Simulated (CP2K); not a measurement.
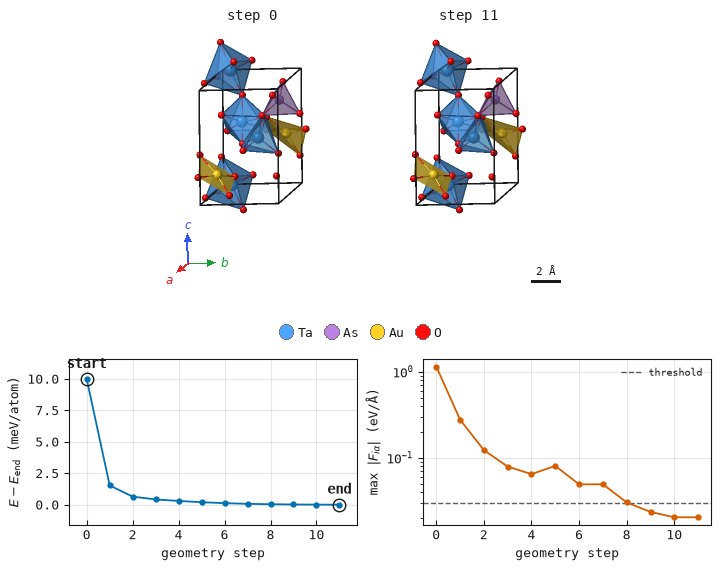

First and last geometry of a relaxation of crystalline Ta₃AsAu₂O₁₃ (a generated structure, set up in P1), with the history of the run. A polyhedral model of the cell of the calculation, seen slightly off an axis.

The run lets the atoms move in a fixed cell.

Level of theory: Kohn-Sham DFT of a periodic cell, PBE, GTH-PBE with SR-DZVP basis in CP2K. Settings: k-point mesh 4 × 4 × 3; occupations fermi-dirac; smearing width 0.05 eV; optimiser BFGS; no spin polarisation.

What do the curves and the structures tell?

Answer. It converged. The atom that moves furthest is an O atom (0.089 Å roughly along [−3 2 0]). Largest moves by element: O 0.089 Å, Ta 0.035 Å, Au 0.032 Å, As 0.017 Å. The lattice vectors keep their values. Among the contacts that change: Au–O 2.017 → 2.070 Å, Au–O 1.999 → 2.043 Å, Au–O 1.980 → 2.020 Å, Au–O 2.058 → 2.096 Å. Bond angles that change, for instance: Ta–O–Au 131.8° → 128.8°, O–Ta–O 100.8° → 98.0°, Au–O–Au 122.4° → 119.9°. The space group stays P1 (No. 1). The energy falls by 10.0 meV per atom in 11 geometry steps. The largest force component goes from 1.1 to 0.02 eV/Å.

Time and hardware: the PBE relaxation behind this (19 atoms in its input) took 5.6 min (wall time) on 6 MPI ranks of Arm Neoverse V2. The command was `OMP_NUM_THREADS=1 mpirun -n 6 cp2k.psmp -i ta3asau2o13_relax.inp -o ta3asau2o13_relax.out`. The host was shared with other jobs.
